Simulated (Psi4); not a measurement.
Interaction calculation of CH6AlLiOS (part 1 of 2)

- system: CH6AlLiOS, SMILES [Li][O]C.[AlH2][SH]
- method: SAPT0/def2-TZVP, RHF (Psi4 1.11)

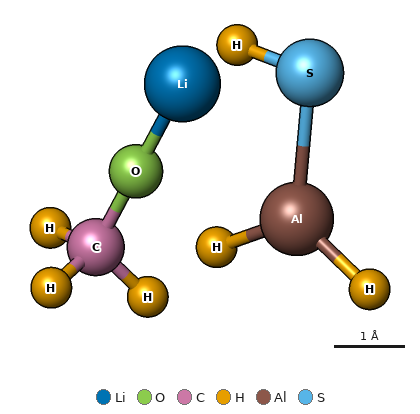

**Figure 1.** The structure (ball-and-stick view, seen at a tilt). Sticks mark near contacts.

## Input (calc.dat)
```
memory 1600 mb

molecule m {
  0 1
  Li    -1.846420    -1.004750    -1.232920
  O     -0.652320    -0.355050    -0.435520
  C      0.382480     0.208150     0.255380
  H      1.021480    -0.543650     0.753680
  H      1.054680     0.800650    -0.391820
  H      0.040080     0.894650     1.051180
  --
  0 1
  Al     1.733490    -0.349900    -2.817000
  S      0.244800    -1.868230    -3.302820
  H      1.626030     1.018440    -3.596820
  H      2.831560    -0.678880    -1.728720
  H      0.744690    -2.762060    -2.432460
  units angstrom
  symmetry c1
  no_reorient
  no_com
}

set {
  basis    def2-TZVP
  scf_type df
}

result, w = energy("sapt0", return_wfn=True)
```

Command:
```bash
psi4 calc.dat calc.out -n 1
```

## Log
```
Psi4 1.11 release

   => Loading Basis Set <=

    Name: DEF2-TZVP
    Role: ORBITAL
    Keyword: BASIS

   => Loading Basis Set <=

    Name: DEF2-TZVP
    Role: ORBITAL
    Keyword: BASIS

  //>>>>>>>>>>>>>>>>>>>>>>>>>>>>>>>>>>>//
  //              Dimer HF             //
  //<<<<<<<<<<<<<<<<<<<<<<<<<<<<<<<<<<<//

   => Loading Basis Set <=

    Name: DEF2-TZVP
    Role: ORBITAL
    Keyword: BASIS

         ---------------------------------------------------------
                                   SCF
                              RHF Reference
                        1 Threads,   1525 MiB Core
         ---------------------------------------------------------

  ==> Geometry <==

    Molecular point group: c1
    Full point group: C1

    Geometry (in Angstrom), charge = 0, multiplicity = 1:

       Center              X                  Y                   Z               Mass
    ------------   -----------------  -----------------  -----------------  -----------------
         LI          -1.846420000000    -1.004750000000    -1.232920000000     7.016003436600
         O           -0.652320000000    -0.355050000000    -0.435520000000    15.994914619570
         C            0.382480000000     0.208150000000     0.255380000000    12.000000000000
         H            1.021480000000    -0.543650000000     0.753680000000     1.007825032230
         H            1.054680000000     0.800650000000    -0.391820000000     1.007825032230
         H            0.040080000000     0.894650000000     1.051180000000     1.007825032230
         AL           1.733490000000    -0.349900000000    -2.817000000000    26.981538530000
         S            0.244800000000    -1.868230000000    -3.302820000000    31.972071174400
         H            1.626030000000     1.018440000000    -3.596820000000     1.007825032230
         H            2.831560000000    -0.678880000000    -1.728720000000     1.007825032230
         H            0.744690000000    -2.762060000000    -2.432460000000     1.007825032230

  Running in c1 symmetry.

  Rotational constants: A =      0.13045  B =      0.02252  C =      0.01975 [cm^-1]
  Rotational constants: A =   3910.84707  B =    675.21863  C =    592.06973 [MHz]
  Nuclear repulsion =  215.086053498097272

  Charge       = 0
  Multiplicity = 1
  Electrons    = 52
  Nalpha       = 26
  Nbeta        = 26

  ==> Algorithm <==

  SCF Algorithm Type is DF.
  DIIS enabled.
  MOM disabled.
  Fractional occupation disabled.
  Guess Type is SAD.
  Energy threshold   = 1.00e-08
  Density threshold  = 1.00e-08
  Integral threshold = 1.00e-12

  ==> Primary Basis <==

  Basis Set: DEF2-TZVP
    Blend: DEF2-TZVP
    Number of shells: 80
    Number of basis functions: 186
    Number of Cartesian functions: 206
    Spherical Harmonics?: true
    Max angular momentum: 3

   => Loading Basis Set <=

    Name: (DEF2-TZVP AUX)
    Role: JKFIT
    Keyword: DF_BASIS_SCF

  ==> Integral Setup <==

  DFHelper Memory: AOs need 0.146 GiB; user supplied 1.118 GiB.
  SCF_SUBTYPE=INCORE selected. In-core MEM_DF algorithm will be used.
  Using in-core AOs.

  ==> MemDFJK: Density-Fitted J/K Matrices <==

    J tasked:                   Yes
    K tasked:                   Yes
    wK tasked:                   No
    Memory [MiB]:              1144
    Algorithm:                 Core
    Schwarz Cutoff:           1E-12
    Mask sparsity (%):       6.5904
    Fitting Condition:        1E-10

   => Auxiliary Basis Set <=

  Basis Set: (DEF2-TZVP AUX)
    Blend: DEF2-UNIVERSAL-JKFIT
    Number of shells: 179
    Number of basis functions: 567
    Number of Cartesian functions: 672
    Spherical Harmonics?: true
    Max angular momentum: 4

  Minimum eigenvalue in the overlap matrix is 1.3574859892E-03.
  Reciprocal condition number of the overlap matrix is 1.8483043190E-04.
    Using symmetric orthogonalization.

  ==> Pre-Iterations <==

  SCF Guess: Superposition of Atomic Densities via on-the-fly atomic UHF (no occupation information).

   -------------------------
    Irrep   Nso     Nmo
   -------------------------
     A        186     186
   -------------------------
    Total     186     186
   -------------------------

  ==> Iterations <==

                           Total Energy        Delta E     RMS |[F,P]|

   @DF-RHF iter SAD:  -761.93493332603975   -7.61935e+02   0.00000e+00
   @DF-RHF iter   1:  -763.05139593755212   -1.11646e+00   3.50252e-03 DIIS/ADIIS
   @DF-RHF iter   2:  -763.16045476789179   -1.09059e-01   2.53704e-03 DIIS/ADIIS
   @DF-RHF iter   3:  -763.23923225639101   -7.87775e-02   3.12399e-04 DIIS/ADIIS
   @DF-RHF iter   4:  -763.24152825019871   -2.29599e-03   9.31014e-05 DIIS
   @DF-RHF iter   5:  -763.24183948855591   -3.11238e-04   2.29214e-05 DIIS
   @DF-RHF iter   6:  -763.24186493633704   -2.54478e-05   6.61102e-06 DIIS
   @DF-RHF iter   7:  -763.24186734435273   -2.40802e-06   1.92576e-06 DIIS
   @DF-RHF iter   8:  -763.24186753836022   -1.94007e-07   5.17279e-07 DIIS
   @DF-RHF iter   9:  -763.24186755315191   -1.47917e-08   1.33272e-07 DIIS
   @DF-RHF iter  10:  -763.24186755428468   -1.13278e-09   4.19490e-08 DIIS
   @DF-RHF iter  11:  -763.24186755440735   -1.22668e-10   1.28503e-08 DIIS
   @DF-RHF iter  12:  -763.24186755442054   -1.31877e-11   3.02923e-09 DIIS
  Energy and wave function converged.

  ==> Post-Iterations <==

    Orbital Energies [Eh]
    ---------------------

    Doubly Occupied:

       1A    -91.938800     2A    -58.482612     3A    -20.438226
       4A    -11.224034     5A     -8.946298     6A     -6.627804
       7A     -6.626957     8A     -6.626496     9A     -4.897430
      10A     -3.212548    11A     -3.211106    12A     -3.210064
      13A     -2.418320    14A     -1.233296    15A     -0.953232
      16A     -0.845790    17A     -0.578661    18A     -0.556355
      19A     -0.554509    20A     -0.539901    21A     -0.523358
      22A     -0.432489    23A     -0.421375    24A     -0.395844
      25A     -0.356006    26A     -0.348247

    Virtual:

      27A      0.019938    28A      0.067161    29A      0.114379
      30A      0.119775    31A      0.131383    32A      0.147258
      33A      0.158393    34A      0.176192    35A      0.182425
      36A      0.206058    37A      0.225932    38A      0.251255
      39A      0.259781    40A      0.269941    41A      0.285437
      42A      0.300764    43A      0.304085    44A      0.316878
      45A      0.332964    46A      0.360994    47A      0.366587
      48A      0.379844    49A      0.405920    50A      0.433505
      51A      0.463757    52A      0.508546    53A      0.512796
      54A      0.537004    55A      0.545086    56A      0.553225
      57A      0.580014    58A      0.615847    59A      0.631753
      60A      0.642736    61A      0.649359    62A      0.676379
      63A      0.685686    64A      0.696674    65A      0.702960
      66A      0.723405    67A      0.755161    68A      0.773156
      69A      0.819036    70A      0.843204    71A      0.860060
      72A      0.864780    73A      0.925943    74A      0.949318
      75A      0.956625    76A      0.962764    77A      0.981433
      78A      0.992940    79A      1.003718    80A      1.023814
      81A      1.033959    82A      1.061191    83A      1.076931
      84A      1.110836    85A      1.128036    86A      1.167281
      87A      1.194688    88A      1.215863    89A      1.248609
      90A      1.270249    91A      1.282435    92A      1.375945
      93A      1.660296    94A      1.712496    95A      1.730585
      96A      1.744642    97A      1.783555    98A      1.795020
      99A      1.818618   100A      1.867778   101A      1.868087
     102A      1.877105   103A      1.923264   104A      1.925677
     105A      1.948860   106A      1.965643   107A      1.978389
     108A      1.986238   109A      1.992496   110A      2.002893
     111A      2.046203   112A      2.057976   113A      2.100086
     114A      2.128490   115A      2.157545   116A      2.169094
     117A      2.190918   118A      2.220240   119A      2.241453
     120A      2.327865   121A      2.349586   122A      2.370556
     123A      2.386280   124A      2.419468   125A      2.430758
     126A      2.474634   127A      2.485777   128A      2.495783
     129A      2.587970   130A      2.641700   131A      2.684285
     132A      2.693321   133A      2.713205   134A      2.775161
     135A      2.799722   136A      2.806761   137A      2.879652
     138A      2.882865   139A      2.912043   140A      2.980620
     141A      3.044513   142A      3.145144   143A      3.228631
     144A      3.234773   145A      3.255829   146A      3.303365
     147A      3.461445   148A      3.468816   149A      3.508928
     150A      3.600582   151A      3.638818   152A      3.827926
     153A      3.835455   154A      3.985572   155A      3.992383
     156A      4.002816   157A      4.551322   158A      4.593037
     159A      4.700340   160A      4.901626   161A      5.704096
     162A      5.715669   163A      5.901812   164A      5.904373
     165A      6.304315   166A      6.311280   167A      6.482585
     168A      6.494817   169A      6.505108   170A      6.823084
     171A      6.958559   172A      6.971900   173A      7.357243
     174A      7.370685   175A      7.682491   176A      8.045488
     177A      9.624814   178A      9.679880   179A      9.852483
     180A      9.913959   181A      9.986741   182A     10.136762
     183A     15.529422   184A     19.448990   185A     23.573746
     186A     45.282948

    Final Occupation by Irrep:
              A
    DOCC [    26 ]
    NA   [    26 ]
    NB   [    26 ]

  @DF-RHF Final Energy:  -763.24186755442054

   => Energetics <=

    Nuclear Repulsion Energy =            215.0860534980972716
    One-Electron Energy =               -1485.4563266710820244
    Two-Electron Energy =                 507.1284056185642157
    Total Energy =                       -763.2418675544205371

Computation Completed

Properties will be evaluated at   0.000000,   0.000000,   0.000000 [a0]

Properties computed using the SCF density matrix

 Multipole Moments:

 ------------------------------------------------------------------------------------
     Multipole            Electronic (a.u.)      Nuclear  (a.u.)        Total (a.u.)
 ------------------------------------------------------------------------------------

 L = 1.  Multiply by 2.5417464519 to convert [e a0] to [Debye]
 Dipole X            :        -48.9941490           47.8247164           -1.1694326
 Dipole Y            :         75.4670978          -76.1880504           -0.7209526
 Dipole Z            :        191.2330672         -191.7348630           -0.5017958
 Magnitude           :                                                    1.4625814

 ------------------------------------------------------------------------------------

	total time  =          3 seconds =       0.05 minutes

  //>>>>>>>>>>>>>>>>>>>>>>>>>>>>>>>>>>>//
  //            Monomer A HF           //
  //<<<<<<<<<<<<<<<<<<<<<<<<<<<<<<<<<<<//

  ==> Geometry <==

    Molecular point group: c1
    Full point group: C1

    Geometry (in Angstrom), charge = 0, multiplicity = 1:

       Center              X                  Y                   Z               Mass
    ------------   -----------------  -----------------  -----------------  -----------------
         LI          -1.846420000000    -1.004750000000    -1.232920000000     7.016003436600
         O           -0.652320000000    -0.355050000000    -0.435520000000    15.994914619570
         C            0.382480000000     0.208150000000     0.255380000000    12.000000000000
         H            1.021480000000    -0.543650000000     0.753680000000     1.007825032230
         H            1.054680000000     0.800650000000    -0.391820000000     1.007825032230
         H            0.040080000000     0.894650000000     1.051180000000     1.007825032230
      Gh(AL)          1.733490000000    -0.349900000000    -2.817000000000    26.981538530000
      Gh(S)           0.244800000000    -1.868230000000    -3.302820000000    31.972071174400
      Gh(H)           1.626030000000     1.018440000000    -3.596820000000     1.007825032230
      Gh(H)           2.831560000000    -0.678880000000    -1.728720000000     1.007825032230
      Gh(H)           0.744690000000    -2.762060000000    -2.432460000000     1.007825032230

  Running in c1 symmetry.

  Rotational constants: A =      0.13045  B =      0.02252  C =      0.01975 [cm^-1]
  Rotational constants: A =   3910.84707  B =    675.21863  C =    592.06973 [MHz]
  Nuclear repulsion =   46.923074339974683

  Charge       = 0
  Multiplicity = 1
  Electrons    = 20
  Nalpha       = 10
  Nbeta        = 10

  ==> Iterations <==

                           Total Energy        Delta E     RMS |[F,P]|

   @DF-RHF iter SAD:  -121.09828681402317   -1.21098e+02   0.00000e+00
   @DF-RHF iter   1:  -121.82497957274580   -7.26693e-01   3.23734e-03 DIIS/ADIIS
   @DF-RHF iter   2:  -121.90231838225876   -7.73388e-02   2.58506e-03 DIIS/ADIIS
   @DF-RHF iter   3:  -121.98420608491413   -8.18877e-02   2.08895e-04 DIIS/ADIIS
   @DF-RHF iter   4:  -121.98524089102762   -1.03481e-03   6.06787e-05 DIIS
   @DF-RHF iter   5:  -121.98533809327783   -9.72023e-05   1.63665e-05 DIIS
   @DF-RHF iter   6:  -121.98534484650861   -6.75323e-06   2.44549e-06 DIIS
   @DF-RHF iter   7:  -121.98534508836939   -2.41861e-07   3.28388e-07 DIIS
   @DF-RHF iter   8:  -121.98534509320469   -4.83530e-09   7.69695e-08 DIIS
   @DF-RHF iter   9:  -121.98534509342846   -2.23778e-10   1.85267e-08 DIIS
   @DF-RHF iter  10:  -121.98534509344913   -2.06626e-11   3.92632e-09 DIIS
  Energy and wave function converged.

  ==> Post-Iterations <==

    Final Occupation by Irrep:
              A
    DOCC [    10 ]
    NA   [    10 ]
    NB   [    10 ]

  @DF-RHF Final Energy:  -121.98534509344913

   => Energetics <=

    Nuclear Repulsion Energy =             46.9230743399746828
    One-Electron Energy =                -261.0116792421158038
    Two-Electron Energy =                  92.1032598086920018
    Total Energy =                       -121.9853450934491264

Computation Completed

Properties will be evaluated at   0.000000,   0.000000,   0.000000 [a0]

Properties computed using the SCF density matrix

 Multipole Moments:

 ------------------------------------------------------------------------------------
     Multipole            Electronic (a.u.)      Nuclear  (a.u.)        Total (a.u.)
```

The Psi4 run behind this (11 atoms in its input) took 13 s (wall time) on one thread of Intel Xeon Platinum 8581C (Emerald Rapids). The host was shared with other jobs, which can slow a run.
